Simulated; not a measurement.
```yaml
atoms:
  - { symbol: O, position_ang: [-1.1204, 0.2576, -1.4578] }
  - { symbol: P, position_ang: [-0.4262, 1.1280, -0.2093] }
  - { symbol: Si, position_ang: [0.5569, -0.6217, 0.8414] }
  - { symbol: H, position_ang: [-1.9845, 0.6088, -1.6609] }
  - { symbol: H, position_ang: [0.7736, 1.5531, -0.8415] }
  - { symbol: H, position_ang: [1.4990, -0.0768, 1.8495] }
  - { symbol: H, position_ang: [1.2861, -1.4969, -0.1042] }
  - { symbol: H, position_ang: [-0.4924, -1.4095, 1.5270] }
```

Theory: RKS BHLYP-D4/def2-SVP.

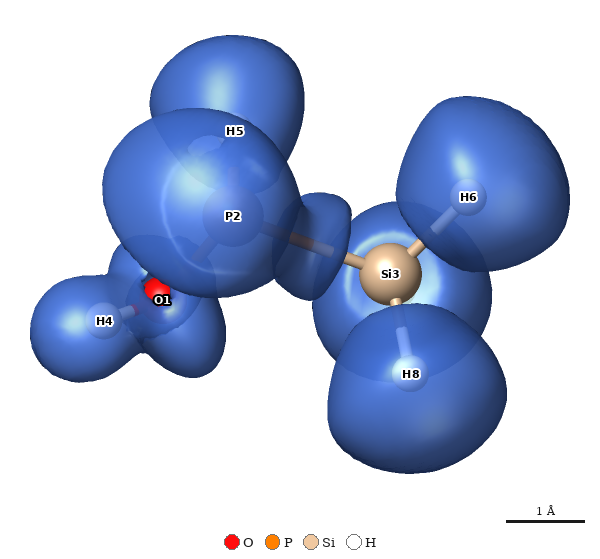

H₅OPSi. Isosurface of the ELF at 0.75 (blue), seen across its widest extent. Core shells and regions of very low density are left out.

**Describe the localisation domains.**

The surface consists of three regions around hydrogen nuclei, one joined region spread over several atoms (H, O), in which their bonds and any lone pairs are merged and one joined region spread over several atoms (H, P), in which their bonds and any lone pairs are merged.

Values along some short contacts:
P–O (1.67 Å): the ELF peaks at about 0.85 between the atoms; a shared but strongly polarised pair. Si–P (2.27 Å): the ELF peaks at about 1 between the atoms: a covalent bond.

The BHLYP-D4/def2-SVP relaxation behind this (8 atoms in its input) took 25 s (wall time) on one thread of Arm Neoverse V2, with a peak memory of 0.16 GiB. The command was `dft run input.yaml --threads 1 --pin off --max-ram 2048MiB --backend cpu --events-out ev --progress --plain --runs-dir out`. The host was shared with other jobs. The program was a development build.
